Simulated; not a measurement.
# Ta₂C: zone-centre modes as displacements

A single layer of Ta₂C with a hexagonal cell, 2.4 Å from its lowest to its highest nuclei. Drawn are two of the zone-centre modes. The arrows give direction and relative size of each atom's displacement. Modes computed with PBEsol by linear response (a plane-wave cutoff of 420 eV and 18 × 18 × 1 k-points).

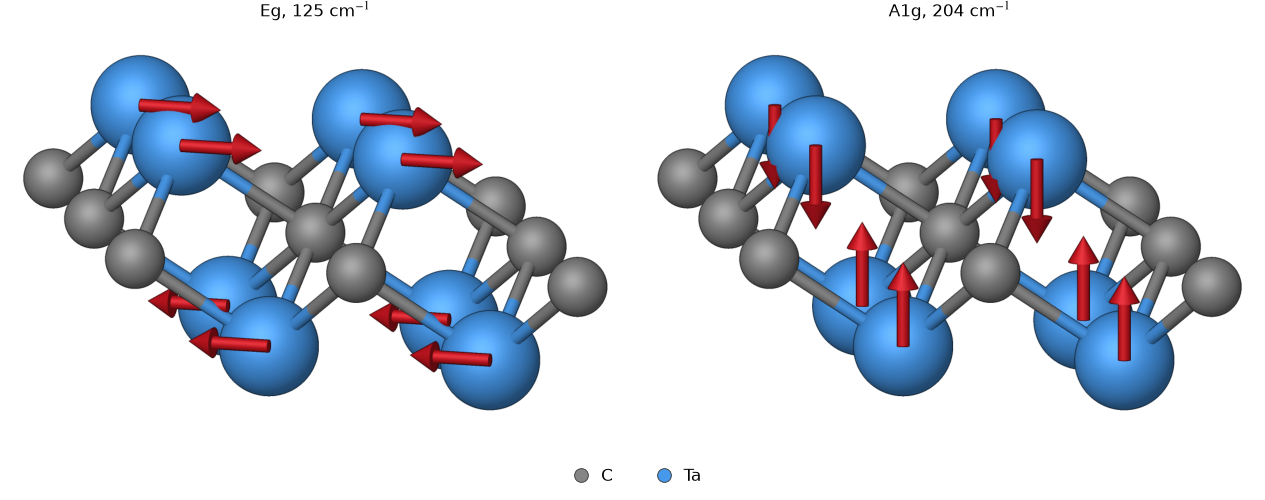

- The Eg mode at 125 cm⁻¹ is twofold, so the motion can also point elsewhere; in it only Ta atoms move.
- The A1g mode at 204 cm⁻¹: the C atom stays at rest and the Ta atoms move.

The run (DFPT phonons, PBEsol, Ta2C, 3 atoms, k-mesh 18×18×1, cutoff 420 eV) took 42 s on 8 threads of Arm Neoverse V2, shared host.
